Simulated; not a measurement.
Single-point calculation of As$_{3}$O

The run: single-point calculation of As$_{3}$O (8 atoms in the cell). Method and program: DFT, PBE, plane waves, PAW, no spin polarisation.

The structure was made by a generator, so it may or may not be a known phase.

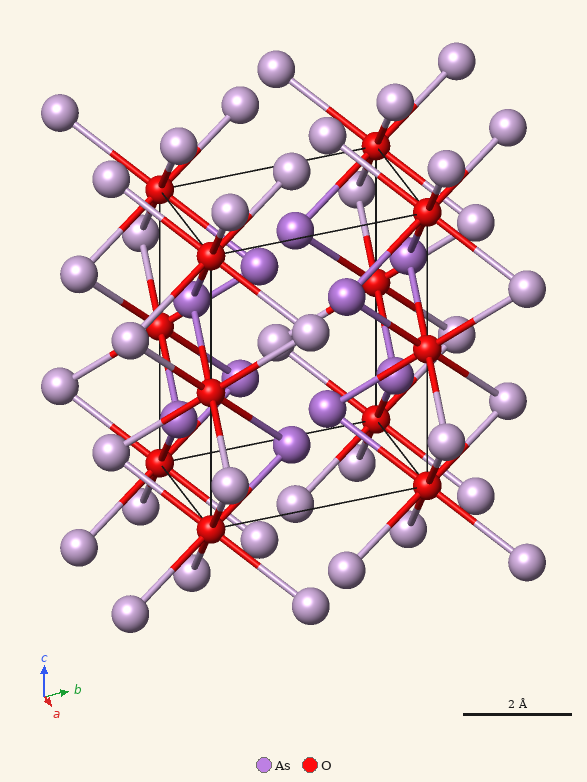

**Figure 1.** The input geometry (ball-and-stick view of the cell of the calculation, seen slightly off an axis; neighbours outside the cell are drawn fainter). An atom can appear more than once, as a periodic image.

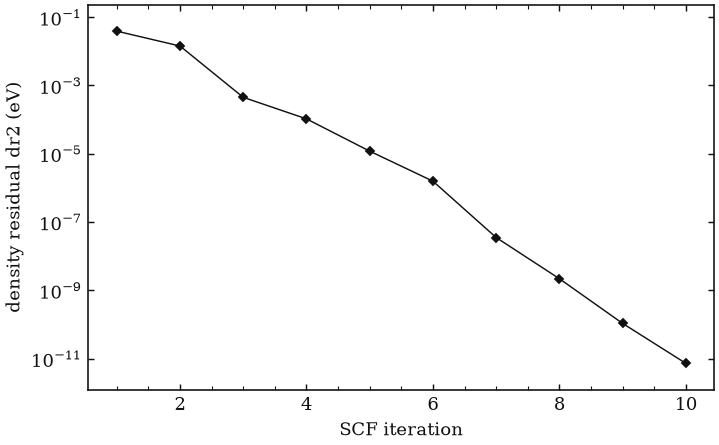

**Figure 2.** Convergence of the self-consistent field: density residual dr2 against the SCF iteration. The residual falls at every step.

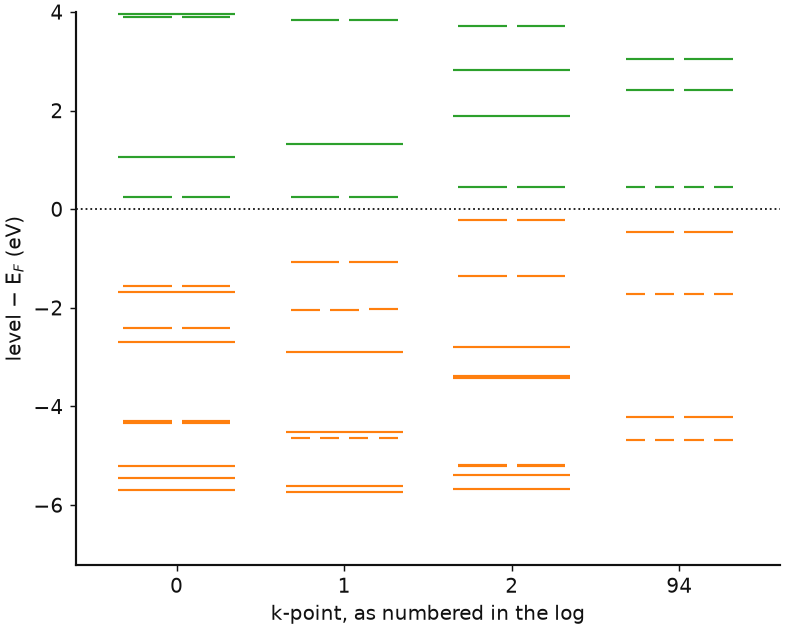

**Figure 3.** Kohn–Sham levels near the Fermi level (dotted) at the few k-points that the log prints; levels within 0.02 eV of each other stand side by side. The system is metallic on the full mesh.

The input that produced these results follows, with the program's output.

## The input
```yaml
crystal:
  lattice:
    - [5.2812126016, 0.0, 0.0]
    - [-2.6406063008, 4.5736642758, 0.0]
    - [0.0, 0.0, 5.2319755886]
  atoms:
    - { symbol: As, position: [0.3727996825, 0.0, 0.25] }
    - { symbol: As, position: [0.3727996825, 0.3727996825, 0.75] }
    - { symbol: As, position: [0.0, 0.3727996825, 0.25] }
    - { symbol: As, position: [0.6272003175, 0.0, 0.75] }
    - { symbol: As, position: [0.6272003175, 0.6272003175, 0.25] }
    - { symbol: As, position: [0.0, 0.6272003175, 0.75] }
    - { symbol: O, position: [0.0, 0.0, 0.0] }
    - { symbol: O, position: [0.0, 0.0, 0.5] }
basis:
  ecutwfc: 420
kpoints:
  mp_grid: { grid: [12, 12, 8] }
hamiltonian:
  xc: pbe
scf:
  occupations: { method: gaussian, width: 0.1 }
output:
  forces: true
  eigenvalues: true
  stress: true
accuracy: high
```

Launch command:
```bash
dft run input.yaml --threads 1 --pin off --max-ram 2560MiB --backend cpu --events-out ev --progress --plain --runs-dir out
```

## The program's output
```
Engine: dft, x86_64-unknown-linux-gnu
Pseudopotentials: kind: paw
Pseudopotential: As, paw, valence charge 15, recommended cutoff 420 eV (normal), As.paw
Pseudopotential: O, paw, valence charge 6, recommended cutoff 420 eV (normal), O.paw
Functional definition: PBE
  parameter kappa = 0.804
  parameter beta = 0.06672455060314922
  exchange = pbe_x(kappa = kappa, mu = beta*pi^2/3)
  correlation = pbe_c(beta = beta)
Crystal: 8 atoms, lattice volume = 126.376 Å³
Basis set: ecut = 420 eV, 2471 PW (Γ), exchange–correlation on 90×90×90 points (8 copies of the dense FFT grid, shifted against one another)
Bands: 62, of which v1, the nominal top of the filled ones, is band 51 counted from 1 (50 counted from 0)
Symmetry: 24 space group operations
Space group: P63/mcm (ITA 193), of the structure as read, at distance tolerance 5.0e-5 Å
k-points: 95 of 1152
Non-local potential: As, projectors of the file, l = 0: 2, l = 1: 2, l = 2: 3, l = 3: 1
Non-local potential: O, projectors of the file, l = 0: 2, l = 1: 2, l = 2: 1
PAW form: soft (Blöchl's): semilocal exchange-correlation on the pseudo side does not see the compensation charge
PAW one-centre angular grid: As, 590 points (default); XC on 64 Gauss nodes
PAW one-centre angular grid: O, 110 points (default); XC on 64 Gauss nodes
Initial density: superposition of atomic densities (neutral atoms: chi_scale 0, normalization atom), corrected by the library's trained network
Initial wavefunctions: pseudopotential atomic-orbital guess
Functional: x = pbe(κ = 0.804, μ = 0.2195149727645171), c = pbe(β = 0.06672455060314922)
SCF iter   1: F=—  HF=-30264.790123 eV  |F-HF|=—  |Δ(HF+E_count)|=         —  Δρ=4.71e-3  dr2=3.90e-2  ethr=1.77e-3  ⟨swp⟩=5.4  Hψ=20836  notcnv=0  defer=27
preconditioner: auto → Kerker (q_TF=auto, 2.633 Å⁻¹)  [metal: Δε(μ)=0.027 eV  Ē_g=9.711 eV  σ=0.100 eV  W_gap=0.15  n_scr=28 (ndim 8)  ℏωp=21.4 eV  f_vac=0.000  D(μ)=2.57/eV (n_scr^D=20)]
SCF iter   2: F=—  HF=-30264.787097 eV  |F-HF|=—  |Δ(HF+E_count)|=   3.03e-3  Δρ=2.52e-3  dr2=1.43e-2  ethr=3.83e-5  ⟨swp⟩=1.0  Hψ=6840  notcnv=0  defer=53
SCF iter   3: F=—  HF=-30264.785851 eV  |F-HF|=—  |Δ(HF+E_count)|=   1.25e-3  Δρ=4.51e-4  dr2=4.49e-4  ethr=1.40e-5  ⟨swp⟩=2.0  Hψ=6457  notcnv=0  defer=53
SCF iter   4: F=—  HF=-30264.785735 eV  |F-HF|=—  |Δ(HF+E_count)|=   1.16e-4  Δρ=1.73e-4  dr2=1.05e-4  ethr=4.40e-7  ⟨swp⟩=2.0  Hψ=10333  notcnv=0  defer=53
SCF iter   5: F=—  HF=-30264.785685 eV  |F-HF|=—  |Δ(HF+E_count)|=   5.07e-5  Δρ=9.62e-5  dr2=1.19e-5  ethr=1.03e-7  ⟨swp⟩=2.0  Hψ=10335  notcnv=0  defer=53
SCF iter   6: F=—  HF=-30264.785686 eV  |F-HF|=—  |Δ(HF+E_count)|=   1.80e-6  Δρ=3.69e-5  dr2=1.57e-6  ethr=1.17e-8  ⟨swp⟩=2.0  Hψ=6946  notcnv=0  defer=53
iter 7 met the thresholds in force, and the SCF goes on for the forces or the stress (scf.convergence.dr2_threshold)
SCF iter   7: F=-30264.785686 eV  HF=-30264.785686 eV  |F-HF|=9.47e-9  |Δ(HF+E_count)|=   5.67e-8  Δρ=5.46e-6  dr2=3.51e-8  ethr=9.80e-11  ⟨swp⟩=6.9  Hψ=25698  notcnv=0
SCF iter   8: F=—  HF=-30264.785686 eV  |F-HF|=—  |Δ(HF+E_count)|=   1.52e-8  Δρ=1.36e-6  dr2=2.18e-9  ethr=3.44e-11  ⟨swp⟩=2.0  Hψ=7442  notcnv=0
SCF iter   9: F=—  HF=-30264.785686 eV  |F-HF|=—  |Δ(HF+E_count)|=  7.28e-10  Δρ=2.74e-7  dr2=1.07e-10  ethr=2.14e-12  ⟨swp⟩=2.0  Hψ=7228  notcnv=0
SCF iter  10: F=-30264.785686 eV  HF=-30264.785686 eV  |F-HF|=3.64e-12  |Δ(HF+E_count)|=  3.64e-11  Δρ=7.74e-8  dr2=7.23e-12  ethr=1.00e-12  ⟨swp⟩=3.1  Hψ=15999  notcnv=0
SCF 1 converged in 10 iterations: F = -30264.785686 eV  dr2 = 7.23e-12
  greatest PAW one-centre occupation: 0.999 electrons in one spin orbital (limit 2), on the As atom at site 4 (counted from 0), in its partial waves of l = 2
SCF converged after 10 iterations
Free energy (F): -30264.785686 eV
Harris-Foulkes:  -30264.785686 eV  (|F-HF|=3.64e-12)
Internal energy: -30264.772633 eV  (E = F + TS)
E sigma→0 (E₀):  -30264.779160 eV
Entropy (-TS):   -0.013053 eV (-1.632 meV/atom)
Fermi energy:    11.997261 eV
--- Per-component energies (eV) ---
  E_band       = -1227.408880
  E_kinetic    = 955.412856
  E_local      = -9131.211728  (includes V_loc(G=0)·N_el)
  E_nonlocal   = -3929.184914
  E_hartree    = 5102.698499
  E_xc         = -621.479741
  E_vxc        = -661.619427  (∫ρ·V_xc dr)
  E_paw        = -11318.317534  (= ΣΔE_a)
  E_vpaw       = 1333.792729  (= ΣTr[D̂ρ^β])
  E_aug_tail   = 0.004678  (compensation charges beyond the density's cutoff)
  E_ewald      = -11322.694748
  E_smearing   = -0.013053  (= −TS)
  E_closure    = -0.000000  (closes the sum)
  Σ components = -30264.785686   (vs F -30264.785686, Δ=0.00e0)
--- Forces (eV/Å), atoms counted from 1 ---
  atom   1  As     0.00097392     0.00000000    -0.00000000
  atom   2  As     0.00048696     0.00084344     0.00000000
  atom   3  As    -0.00048696     0.00084344    -0.00000000
  atom   4  As    -0.00097392    -0.00000000     0.00000000
  atom   5  As    -0.00048696    -0.00084344     0.00000000
  atom   6  As     0.00048696    -0.00084344     0.00000000
  atom   7  O      0.00000000    -0.00000000     0.00000000
  atom   8  O      0.00000000     0.00000000    -0.00000000
  max |Σ_I F_I| component: 4.72e-18 eV/Å
--- Stress (GPa, compression-positive) ---
        0.009396       0.000000       0.000000
        0.000000       0.009396       0.000000
        0.000000       0.000000       0.021909
  P = ⅓ Tr σ = 0.0136 GPa (0.136 kbar)
--- Band table (eV; the first three rows and the last of 95) ---
  k-point 0: bands = ["-24.1948", "-24.1948", "-24.1912", "-24.1899", "-24.1892", "-24.1892", "-24.1862", "-24.1853", "-24.1853", "-24.1745", "-24.1745", "-24.1682", "-24.1682", "-24.1662", "-24.1662", "-24.1652", "-24.1576", "-24.1541", "-24.1400", "-24.1354", "-24.1231", "-24.1188", "-24.1188", "-24.1160", "-24.1152", "-24.1152", "-24.1144", "-24.1144", "-24.0996", "-24.0996", "-7.0299", "-5.6257", "-1.3515", "0.5470", "2.2447", "2.2447", "2.5256", "2.5256", "6.3033", "6.5462", "6.7940", "7.6705", "7.6705", "7.6950", "7.6950", "9.2999", "9.5964", "9.5964", "10.3140", "10.4441", "10.4441", "12.2383", "12.2383", "13.0470", "15.9022", "15.9022", "15.9598", "16.3509", "16.3509", "16.5824", "17.0030", "18.0384"]
  k-point 1: bands = ["-24.1953", "-24.1953", "-24.1917", "-24.1901", "-24.1899", "-24.1899", "-24.1850", "-24.1846", "-24.1846", "-24.1750", "-24.1750", "-24.1680", "-24.1680", "-24.1660", "-24.1659", "-24.1659", "-24.1574", "-24.1543", "-24.1391", "-24.1348", "-24.1235", "-24.1179", "-24.1179", "-24.1170", "-24.1150", "-24.1150", "-24.1145", "-24.1145", "-24.1001", "-24.1001", "-6.9862", "-5.6928", "-1.2947", "0.4580", "2.2860", "2.2860", "2.5517", "2.5517", "6.2686", "6.3782", "7.3597", "7.3597", "7.3673", "7.3673", "7.4699", "9.1001", "9.9588", "9.9588", "9.9735", "10.9211", "10.9211", "12.2525", "12.2525", "13.3158", "15.8447", "15.8447", "16.3125", "16.3242", "16.4402", "16.4402", "16.4754", "17.9479"]
  k-point 2: bands = ["-24.1961", "-24.1961", "-24.1923", "-24.1918", "-24.1918", "-24.1907", "-24.1829", "-24.1829", "-24.1821", "-24.1763", "-24.1763", "-24.1681", "-24.1674", "-24.1674", "-24.1656", "-24.1656", "-24.1571", "-24.1547", "-24.1365", "-24.1332", "-24.1246", "-24.1195", "-24.1162", "-24.1162", "-24.1147", "-24.1147", "-24.1138", "-24.1138", "-24.1014", "-24.1014", "-6.8586", "-5.8757", "-1.1279", "0.2090", "2.3975", "2.3975", "2.6140", "2.6140", "6.3196", "6.6005", "6.7867", "6.7867", "6.8130", "6.8130", "8.5711", "8.6099", "9.2074", "10.6444", "10.6444", "11.7828", "11.7828", "12.4470", "12.4470", "13.8870", "14.8228", "15.7187", "15.7187", "16.1714", "16.6067", "16.6067", "17.3078", "17.6971"]
  k-point 94: bands = ["-24.1999", "-24.1999", "-24.1959", "-24.1959", "-24.1959", "-24.1959", "-24.1809", "-24.1809", "-24.1776", "-24.1776", "-24.1776", "-24.1776", "-24.1629", "-24.1629", "-24.1629", "-24.1629", "-24.1608", "-24.1608", "-24.1217", "-24.1217", "-24.1217", "-24.1217", "-24.1146", "-24.1146", "-24.1118", "-24.1118", "-24.1118", "-24.1118", "-24.1094", "-24.1094", "-6.3091", "-6.3091", "0.2279", "0.2279", "0.2279", "0.2279", "2.5407", "2.5407", "7.3085", "7.3085", "7.3085", "7.3085", "7.7844", "7.7844", "10.2690", "10.2690", "10.2690", "10.2690", "11.5300", "11.5300", "12.4446", "12.4446", "12.4446", "12.4446", "14.4166", "14.4166", "15.0344", "15.0344", "16.0503", "16.0503", "16.0503", "16.0503"]
```

## Key numbers

```csv
quantity,value
outcome,converged
space group (tolerance 0.01 Å),P6₃/mcm (193)
electrons treated,102
free energy,−30264.7857 eV
Fermi energy,11.997 eV
gap on the k-point mesh,none (metallic)
pressure,0.01 GPa
largest force (length of the vector),0.001 eV/Å
hardware,"1 thread of AMD EPYC (Zen 3), 24 GiB of memory available, shared host"
wall time,34 s
peak memory,0.81 GiB
```

## Notes

Settings chosen away from the usual ones: accuracy set to high.
